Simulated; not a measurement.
# Run report: C$_{4}$H$_{13}$Al, molecular dynamics (part 1 of 3)

C$_{4}$H$_{13}$Al, computed with RKS PBE0-D4/6-31G*.

It belongs to a series of runs on one base structure; here: dynamics from the highest image of the converged band. Figures and captions count atoms from 1; the log counts them from 0 in places.

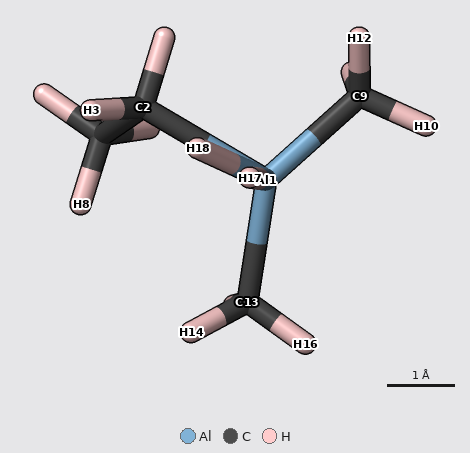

The input geometry (stick view, seen on its broad side; atoms are numbered from 1 in the order of the input). Sticks mark near contacts. Bond lengths as drawn: Al–C 1.96 to 2.16 Å, Al–H 1.67 to 1.77 Å, C–C 1.54 Å and C–H 1.10 Å.

### Input file
```yaml
crystal:
  periodic: [false, false, false]
  atoms:
    - { symbol: Al, position_ang: [0.054907, -0.400636, 0.054759] }
    - { symbol: C, position_ang: [0.287082, -0.088265, 2.182823] }
    - { symbol: H, position_ang: [-0.166682, -0.64136, 3.018257] }
    - { symbol: H, position_ang: [1.372323, -0.157983, 2.334318] }
    - { symbol: C, position_ang: [-0.183443, 1.37134, 2.275308] }
    - { symbol: H, position_ang: [0.050866, 1.805332, 3.25628] }
    - { symbol: H, position_ang: [0.297502, 2.010021, 1.522569] }
    - { symbol: H, position_ang: [-1.265166, 1.456866, 2.128117] }
    - { symbol: C, position_ang: [1.831622, -0.290694, -0.763659] }
    - { symbol: H, position_ang: [1.817617, -0.58384, -1.819943] }
    - { symbol: H, position_ang: [2.229855, 0.731041, -0.720118] }
    - { symbol: H, position_ang: [2.548852, -0.941985, -0.250874] }
    - { symbol: C, position_ang: [-1.664576, 0.284024, -0.589541] }
    - { symbol: H, position_ang: [-2.485064, -0.003839, 0.078306] }
    - { symbol: H, position_ang: [-1.666609, 1.379078, -0.655345] }
    - { symbol: H, position_ang: [-1.908804, -0.09712, -1.587925] }
    - { symbol: H, position_ang: [-0.229647, -2.042263, 0.655835] }
    - { symbol: H, position_ang: [-0.077734, -1.343519, 1.425034] }
basis:
  gaussian: { orbitals: "6-31G*" }
hamiltonian:
  xc: pbe0
  dispersion: d4
md:
  timestep: 0.5
  n_steps: 200
  ensemble: nve
  temperature: 300.0
  initial_velocities: maxwell_boltzmann
  seed: 7910
```

Run on 2 threads of Arm Neoverse V2, 24 GiB of memory available, shared host.

Run as:
```bash
dft run input.yaml --threads 2 --pin off --max-ram 3072MiB --backend cpu --events-out ev --progress --plain --runs-dir out
```

### Output
```
Engine: dft, aarch64-unknown-linux-gnu
Functional definition: PBE0
  parameter a = 0.25
  parameter kappa = 0.804
  parameter beta = 0.06672455060314922
  exchange = (1 - a)*pbe_x(kappa = kappa, mu = beta*pi^2/3) + a*exact_x
  correlation = pbe_c(beta = beta)
1272 factors; integrals over basis functions are off by at most 4.3e-4 eV
mean field evaluation 1: about -10935.1674 eV, gradient 6.9e1 eV
mean field evaluation 2: about -10930.5791 eV, gradient 7.8e1 eV
mean field evaluation 4: about -10946.4358 eV, gradient 3.0e0 eV
mean field evaluation 8: about -10946.4650 eV, gradient 7.7e-2 eV
mean field evaluation 16: about -10946.4650 eV, gradient 3.2e-5 eV
mean field -10946.46499979 eV, -402.2751689618 hartree, gradient 3.2e-5 eV, S^2 0.000000; 0 other end points of the search recorded, 0 dependent functions left out
the calculation of the forces begins
reference -10946.46502700 eV, -402.2751699617 hartree; 25, 25 occupied and 80, 80 virtual orbitals, 1272 factors
md step     0: t =     0.00 fs  T =   300.0 K  F+E_penalty+E_count = -10946.76276119 eV  E_kin = 0.620448 eV  conserved = -10946.14231320 eV  (25 SCF iters)
these checks for a lower state are left out or cut short: starts, cluster_reference, orbital_swaps, neighbouring_geometries, increment
1272 factors; integrals over basis functions are off by at most 4.3e-4 eV
mean field -10946.44914859 eV, -402.2745864409 hartree, gradient 8.5e-5 eV, S^2 0.000000; 0 other end points of the search recorded, 0 dependent functions left out
the calculation of the forces begins
reference -10946.44917582 eV, -402.2745874416 hartree; 25, 25 occupied and 80, 80 virtual orbitals, 1272 factors
md step     1: t =     0.50 fs  T =   292.4 K  F+E_penalty+E_count = -10946.74689938 eV  E_kin = 0.604781 eV  conserved = -10946.14211843 eV  (25 SCF iters, 3 dispersion substeps)
[... from here on the SCF iterations and repeated set-up lines of each step are left out, up to the last step ...]
md step     2: t =     1.00 fs  T =   271.6 K  F+E_penalty+E_count = -10946.70314461 eV  E_kin = 0.561766 eV  conserved = -10946.14137895 eV  (25 SCF iters, 3 dispersion substeps)
md step     3: t =     1.50 fs  T =   243.3 K  F+E_penalty+E_count = -10946.64339527 eV  E_kin = 0.503082 eV  conserved = -10946.14031366 eV  (24 SCF iters, 3 dispersion substeps)
md step     4: t =     2.00 fs  T =   215.2 K  F+E_penalty+E_count = -10946.58444410 eV  E_kin = 0.445130 eV  conserved = -10946.13931362 eV  (27 SCF iters, 3 dispersion substeps)
md step     5: t =     2.50 fs  T =   194.9 K  F+E_penalty+E_count = -10946.54191734 eV  E_kin = 0.403140 eV  conserved = -10946.13877730 eV  (28 SCF iters, 3 dispersion substeps)
md step     6: t =     3.00 fs  T =   186.3 K  F+E_penalty+E_count = -10946.52422177 eV  E_kin = 0.385330 eV  conserved = -10946.13889193 eV  (28 SCF iters, 3 dispersion substeps)
md step     7: t =     3.50 fs  T =   188.7 K  F+E_penalty+E_count = -10946.52970153 eV  E_kin = 0.390171 eV  conserved = -10946.13953020 eV  (28 SCF iters, 3 dispersion substeps)
md step     8: t =     4.00 fs  T =   197.4 K  F+E_penalty+E_count = -10946.54851184 eV  E_kin = 0.408164 eV  conserved = -10946.14034809 eV  (28 SCF iters, 3 dispersion substeps)
md step     9: t =     4.50 fs  T =   206.4 K  F+E_penalty+E_count = -10946.56781362 eV  E_kin = 0.426822 eV  conserved = -10946.14099168 eV  (28 SCF iters, 3 dispersion substeps)
md step    10: t =     5.00 fs  T =   210.8 K  F+E_penalty+E_count = -10946.57725046 eV  E_kin = 0.435997 eV  conserved = -10946.14125327 eV  (28 SCF iters, 3 dispersion substeps)
md step    11: t =     5.50 fs  T =   208.5 K  F+E_penalty+E_count = -10946.57232692 eV  E_kin = 0.431227 eV  conserved = -10946.14110032 eV  (28 SCF iters, 3 dispersion substeps)
md step    12: t =     6.00 fs  T =   200.4 K  F+E_penalty+E_count = -10946.55510197 eV  E_kin = 0.414478 eV  conserved = -10946.14062430 eV  (28 SCF iters, 3 dispersion substeps)
md step    13: t =     6.50 fs  T =   190.0 K  F+E_penalty+E_count = -10946.53286714 eV  E_kin = 0.392889 eV  conserved = -10946.13997831 eV  (27 SCF iters, 3 dispersion substeps)
md step    14: t =     7.00 fs  T =   182.0 K  F+E_penalty+E_count = -10946.51572948 eV  E_kin = 0.376389 eV  conserved = -10946.13934085 eV  (27 SCF iters, 3 dispersion substeps)
md step    15: t =     7.50 fs  T =   181.2 K  F+E_penalty+E_count = -10946.51373988 eV  E_kin = 0.374852 eV  conserved = -10946.13888806 eV  (27 SCF iters, 3 dispersion substeps)
md step    16: t =     8.00 fs  T =   191.1 K  F+E_penalty+E_count = -10946.53405506 eV  E_kin = 0.395294 eV  conserved = -10946.13876077 eV  (27 SCF iters, 3 dispersion substeps)
md step    17: t =     8.50 fs  T =   212.6 K  F+E_penalty+E_count = -10946.57870383 eV  E_kin = 0.439683 eV  conserved = -10946.13902128 eV  (27 SCF iters, 3 dispersion substeps)
md step    18: t =     9.00 fs  T =   243.7 K  F+E_penalty+E_count = -10946.64362617 eV  E_kin = 0.504003 eV  conserved = -10946.13962268 eV  (27 SCF iters, 3 dispersion substeps)
md step    19: t =     9.50 fs  T =   280.0 K  F+E_penalty+E_count = -10946.71943590 eV  E_kin = 0.579022 eV  conserved = -10946.14041359 eV  (27 SCF iters, 3 dispersion substeps)
md step    20: t =    10.00 fs  T =   315.6 K  F+E_penalty+E_count = -10946.79382583 eV  E_kin = 0.652649 eV  conserved = -10946.14117714 eV  (27 SCF iters, 3 dispersion substeps)
md step    21: t =    10.50 fs  T =   344.9 K  F+E_penalty+E_count = -10946.85499587 eV  E_kin = 0.713307 eV  conserved = -10946.14168839 eV  (26 SCF iters, 3 dispersion substeps)
md step    22: t =    11.00 fs  T =   364.3 K  F+E_penalty+E_count = -10946.89519071 eV  E_kin = 0.753416 eV  conserved = -10946.14177485 eV  (27 SCF iters, 3 dispersion substeps)
md step    23: t =    11.50 fs  T =   373.3 K  F+E_penalty+E_count = -10946.91335792 eV  E_kin = 0.771979 eV  conserved = -10946.14137857 eV  (27 SCF iters, 3 dispersion substeps)
md step    24: t =    12.00 fs  T =   374.9 K  F+E_penalty+E_count = -10946.91594127 eV  E_kin = 0.775330 eV  conserved = -10946.14061125 eV  (27 SCF iters, 3 dispersion substeps)
md step    25: t =    12.50 fs  T =   374.9 K  F+E_penalty+E_count = -10946.91503622 eV  E_kin = 0.775283 eV  conserved = -10946.13975367 eV  (27 SCF iters, 3 dispersion substeps)
md step    26: t =    13.00 fs  T =   379.5 K  F+E_penalty+E_count = -10946.92399396 eV  E_kin = 0.784833 eV  conserved = -10946.13916097 eV  (25 SCF iters, 3 dispersion substeps)
md step    27: t =    13.50 fs  T =   393.1 K  F+E_penalty+E_count = -10946.95199690 eV  E_kin = 0.812912 eV  conserved = -10946.13908485 eV  (24 SCF iters, 3 dispersion substeps)
md step    28: t =    14.00 fs  T =   416.2 K  F+E_penalty+E_count = -10947.00023121 eV  E_kin = 0.860696 eV  conserved = -10946.13953504 eV  (25 SCF iters, 3 dispersion substeps)
md step    29: t =    14.50 fs  T =   445.5 K  F+E_penalty+E_count = -10947.06171311 eV  E_kin = 0.921430 eV  conserved = -10946.14028356 eV  (25 SCF iters, 3 dispersion substeps)
md step    30: t =    15.00 fs  T =   475.6 K  F+E_penalty+E_count = -10947.12470414 eV  E_kin = 0.983695 eV  conserved = -10946.14100912 eV  (25 SCF iters, 3 dispersion substeps)
md step    31: t =    15.50 fs  T =   501.0 K  F+E_penalty+E_count = -10947.17762291 eV  E_kin = 1.036164 eV  conserved = -10946.14145847 eV  (24 SCF iters, 3 dispersion substeps)
md step    32: t =    16.00 fs  T =   518.1 K  F+E_penalty+E_count = -10947.21303728 eV  E_kin = 1.071512 eV  conserved = -10946.14152509 eV  (24 SCF iters, 3 dispersion substeps)
md step    33: t =    16.50 fs  T =   526.2 K  F+E_penalty+E_count = -10947.22948804 eV  E_kin = 1.088256 eV  conserved = -10946.14123226 eV  (25 SCF iters, 3 dispersion substeps)
md step    34: t =    17.00 fs  T =   527.3 K  F+E_penalty+E_count = -10947.23125707 eV  E_kin = 1.090573 eV  conserved = -10946.14068387 eV  (24 SCF iters, 3 dispersion substeps)
md step    35: t =    17.50 fs  T =   525.5 K  F+E_penalty+E_count = -10947.22677314 eV  E_kin = 1.086746 eV  conserved = -10946.14002693 eV  (24 SCF iters, 3 dispersion substeps)
md step    36: t =    18.00 fs  T =   525.5 K  F+E_penalty+E_count = -10947.22625527 eV  E_kin = 1.086824 eV  conserved = -10946.13943086 eV  (24 SCF iters, 3 dispersion substeps)
md step    37: t =    18.50 fs  T =   531.8 K  F+E_penalty+E_count = -10947.23897858 eV  E_kin = 1.099914 eV  conserved = -10946.13906421 eV  (25 SCF iters, 3 dispersion substeps)
md step    38: t =    19.00 fs  T =   547.1 K  F+E_penalty+E_count = -10947.27059563 eV  E_kin = 1.131545 eV  conserved = -10946.13905047 eV  (22 SCF iters, 3 dispersion substeps)
md step    39: t =    19.50 fs  T =   571.4 K  F+E_penalty+E_count = -10947.32120597 eV  E_kin = 1.181785 eV  conserved = -10946.13942130 eV  (24 SCF iters, 3 dispersion substeps)
md step    40: t =    20.00 fs  T =   601.9 K  F+E_penalty+E_count = -10947.38491546 eV  E_kin = 1.244829 eV  conserved = -10946.14008668 eV  (26 SCF iters, 3 dispersion substeps)
md step    41: t =    20.50 fs  T =   633.6 K  F+E_penalty+E_count = -10947.45126872 eV  E_kin = 1.310410 eV  conserved = -10946.14085887 eV  (24 SCF iters, 3 dispersion substeps)
md step    42: t =    21.00 fs  T =   660.8 K  F+E_penalty+E_count = -10947.50822631 eV  E_kin = 1.366721 eV  conserved = -10946.14150523 eV  (25 SCF iters, 3 dispersion substeps)
md step    43: t =    21.50 fs  T =   678.9 K  F+E_penalty+E_count = -10947.54582992 eV  E_kin = 1.404015 eV  conserved = -10946.14181521 eV  (24 SCF iters, 3 dispersion substeps)
md step    44: t =    22.00 fs  T =   685.5 K  F+E_penalty+E_count = -10947.55947939 eV  E_kin = 1.417814 eV  conserved = -10946.14166557 eV  (24 SCF iters, 3 dispersion substeps)
md step    45: t =    22.50 fs  T =   682.1 K  F+E_penalty+E_count = -10947.55177254 eV  E_kin = 1.410691 eV  conserved = -10946.14108114 eV  (25 SCF iters, 3 dispersion substeps)
md step    46: t =    23.00 fs  T =   672.9 K  F+E_penalty+E_count = -10947.53200913 eV  E_kin = 1.391748 eV  conserved = -10946.14026114 eV  (24 SCF iters, 3 dispersion substeps)
md step    47: t =    23.50 fs  T =   664.1 K  F+E_penalty+E_count = -10947.51301510 eV  E_kin = 1.373484 eV  conserved = -10946.13953160 eV  (24 SCF iters, 3 dispersion substeps)
md step    48: t =    24.00 fs  T =   660.9 K  F+E_penalty+E_count = -10947.50610767 eV  E_kin = 1.366903 eV  conserved = -10946.13920418 eV  (25 SCF iters, 3 dispersion substeps)
md step    49: t =    24.50 fs  T =   665.8 K  F+E_penalty+E_count = -10947.51636388 eV  E_kin = 1.376955 eV  conserved = -10946.13940871 eV  (25 SCF iters, 3 dispersion substeps)
md step    50: t =    25.00 fs  T =   677.2 K  F+E_penalty+E_count = -10947.54065683 eV  E_kin = 1.400634 eV  conserved = -10946.14002307 eV  (24 SCF iters, 3 dispersion substeps)
md step    51: t =    25.50 fs  T =   690.8 K  F+E_penalty+E_count = -10947.56947387 eV  E_kin = 1.428715 eV  conserved = -10946.14075839 eV  (24 SCF iters, 3 dispersion substeps)
md step    52: t =    26.00 fs  T =   701.1 K  F+E_penalty+E_count = -10947.59128475 eV  E_kin = 1.449959 eV  conserved = -10946.14132528 eV  (25 SCF iters, 3 dispersion substeps)
md step    53: t =    26.50 fs  T =   703.7 K  F+E_penalty+E_count = -10947.59702193 eV  E_kin = 1.455467 eV  conserved = -10946.14155449 eV  (24 SCF iters, 3 dispersion substeps)
md step    54: t =    27.00 fs  T =   696.9 K  F+E_penalty+E_count = -10947.58281938 eV  E_kin = 1.441402 eV  conserved = -10946.14141740 eV  (24 SCF iters, 3 dispersion substeps)
md step    55: t =    27.50 fs  T =   681.6 K  F+E_penalty+E_count = -10947.55059385 eV  E_kin = 1.409609 eV  conserved = -10946.14098469 eV  (24 SCF iters, 3 dispersion substeps)
md step    56: t =    28.00 fs  T =   660.8 K  F+E_penalty+E_count = -10947.50702619 eV  E_kin = 1.366648 eV  conserved = -10946.14037814 eV  (24 SCF iters, 3 dispersion substeps)
md step    57: t =    28.50 fs  T =   639.2 K  F+E_penalty+E_count = -10947.46163407 eV  E_kin = 1.321886 eV  conserved = -10946.13974806 eV  (24 SCF iters, 3 dispersion substeps)
md step    58: t =    29.00 fs  T =   621.4 K  F+E_penalty+E_count = -10947.42434437 eV  E_kin = 1.285087 eV  conserved = -10946.13925696 eV  (24 SCF iters, 3 dispersion substeps)
md step    59: t =    29.50 fs  T =   611.1 K  F+E_penalty+E_count = -10947.40288405 eV  E_kin = 1.263836 eV  conserved = -10946.13904849 eV  (22 SCF iters, 3 dispersion substeps)
md step    60: t =    30.00 fs  T =   609.9 K  F+E_penalty+E_count = -10947.40050979 eV  E_kin = 1.261309 eV  conserved = -10946.13920111 eV  (22 SCF iters, 3 dispersion substeps)
md step    61: t =    30.50 fs  T =   616.5 K  F+E_penalty+E_count = -10947.41479920 eV  E_kin = 1.275110 eV  conserved = -10946.13968946 eV  (25 SCF iters, 3 dispersion substeps)
md step    62: t =    31.00 fs  T =   627.5 K  F+E_penalty+E_count = -10947.43808981 eV  E_kin = 1.297713 eV  conserved = -10946.14037688 eV  (26 SCF iters, 3 dispersion substeps)
md step    63: t =    31.50 fs  T =   637.6 K  F+E_penalty+E_count = -10947.45965022 eV  E_kin = 1.318599 eV  conserved = -10946.14105116 eV  (25 SCF iters, 3 dispersion substeps)
md step    64: t =    32.00 fs  T =   641.9 K  F+E_penalty+E_count = -10947.46904117 eV  E_kin = 1.327557 eV  conserved = -10946.14148393 eV  (24 SCF iters, 3 dispersion substeps)
md step    65: t =    32.50 fs  T =   637.4 K  F+E_penalty+E_count = -10947.45969442 eV  E_kin = 1.318191 eV  conserved = -10946.14150342 eV  (25 SCF iters, 3 dispersion substeps)
md step    66: t =    33.00 fs  T =   624.0 K  F+E_penalty+E_count = -10947.43153355 eV  E_kin = 1.290463 eV  conserved = -10946.14107087 eV  (24 SCF iters, 3 dispersion substeps)
md step    67: t =    33.50 fs  T =   605.0 K  F+E_penalty+E_count = -10947.39149441 eV  E_kin = 1.251171 eV  conserved = -10946.14032293 eV  (24 SCF iters, 3 dispersion substeps)
md step    68: t =    34.00 fs  T =   585.9 K  F+E_penalty+E_count = -10947.35131738 eV  E_kin = 1.211771 eV  conserved = -10946.13954665 eV  (24 SCF iters, 3 dispersion substeps)
md step    69: t =    34.50 fs  T =   572.5 K  F+E_penalty+E_count = -10947.32308718 eV  E_kin = 1.184026 eV  conserved = -10946.13906080 eV  (25 SCF iters, 3 dispersion substeps)
md step    70: t =    35.00 fs  T =   568.3 K  F+E_penalty+E_count = -10947.31435179 eV  E_kin = 1.175295 eV  conserved = -10946.13905635 eV  (23 SCF iters, 3 dispersion substeps)
md step    71: t =    35.50 fs  T =   573.3 K  F+E_penalty+E_count = -10947.32520821 eV  E_kin = 1.185708 eV  conserved = -10946.13950012 eV  (25 SCF iters, 3 dispersion substeps)
md step    72: t =    36.00 fs  T =   584.4 K  F+E_penalty+E_count = -10947.34878323 eV  E_kin = 1.208616 eV  conserved = -10946.14016765 eV  (25 SCF iters, 3 dispersion substeps)
md step    73: t =    36.50 fs  T =   596.6 K  F+E_penalty+E_count = -10947.37461550 eV  E_kin = 1.233838 eV  conserved = -10946.14077780 eV  (24 SCF iters, 3 dispersion substeps)
md step    74: t =    37.00 fs  T =   605.3 K  F+E_penalty+E_count = -10947.39297778 eV  E_kin = 1.251854 eV  conserved = -10946.14112348 eV  (25 SCF iters, 3 dispersion substeps)
md step    75: t =    37.50 fs  T =   607.8 K  F+E_penalty+E_count = -10947.39815240 eV  E_kin = 1.257022 eV  conserved = -10946.14113061 eV  (25 SCF iters, 3 dispersion substeps)
md step    76: t =    38.00 fs  T =   603.9 K  F+E_penalty+E_count = -10947.38970559 eV  E_kin = 1.248864 eV  conserved = -10946.14084157 eV  (25 SCF iters, 3 dispersion substeps)
md step    77: t =    38.50 fs  T =   595.5 K  F+E_penalty+E_count = -10947.37192487 eV  E_kin = 1.231557 eV  conserved = -10946.14036799 eV  (25 SCF iters, 3 dispersion substeps)
md step    78: t =    39.00 fs  T =   586.2 K  F+E_penalty+E_count = -10947.35210712 eV  E_kin = 1.212259 eV  conserved = -10946.13984834 eV  (24 SCF iters, 3 dispersion substeps)
md step    79: t =    39.50 fs  T =   579.7 K  F+E_penalty+E_count = -10947.33835958 eV  E_kin = 1.198939 eV  conserved = -10946.13942072 eV  (24 SCF iters, 3 dispersion substeps)
md step    80: t =    40.00 fs  T =   579.3 K  F+E_penalty+E_count = -10947.33737461 eV  E_kin = 1.198171 eV  conserved = -10946.13920330 eV  (22 SCF iters, 3 dispersion substeps)
md step    81: t =    40.50 fs  T =   586.6 K  F+E_penalty+E_count = -10947.35254333 eV  E_kin = 1.213273 eV  conserved = -10946.13927010 eV  (21 SCF iters, 3 dispersion substeps)
md step    82: t =    41.00 fs  T =   601.1 K  F+E_penalty+E_count = -10947.38280628 eV  E_kin = 1.243183 eV  conserved = -10946.13962308 eV  (24 SCF iters, 3 dispersion substeps)
md step    83: t =    41.50 fs  T =   620.1 K  F+E_penalty+E_count = -10947.42263808 eV  E_kin = 1.282457 eV  conserved = -10946.14018118 eV  (24 SCF iters, 3 dispersion substeps)
md step    84: t =    42.00 fs  T =   639.5 K  F+E_penalty+E_count = -10947.46334846 eV  E_kin = 1.322558 eV  conserved = -10946.14079023 eV  (26 SCF iters, 3 dispersion substeps)
md step    85: t =    42.50 fs  T =   654.8 K  F+E_penalty+E_count = -10947.49552063 eV  E_kin = 1.354261 eV  conserved = -10946.14125956 eV  (25 SCF iters, 3 dispersion substeps)
md step    86: t =    43.00 fs  T =   662.7 K  F+E_penalty+E_count = -10947.51199484 eV  E_kin = 1.370574 eV  conserved = -10946.14142053 eV  (24 SCF iters, 3 dispersion substeps)
```

Cost: the PBE0-D4/6-31G* dynamics run behind this (18 atoms in its input) took 9.1 min on 2 threads of Arm Neoverse V2. The machine was shared, so the time is rough. The program was a development build.
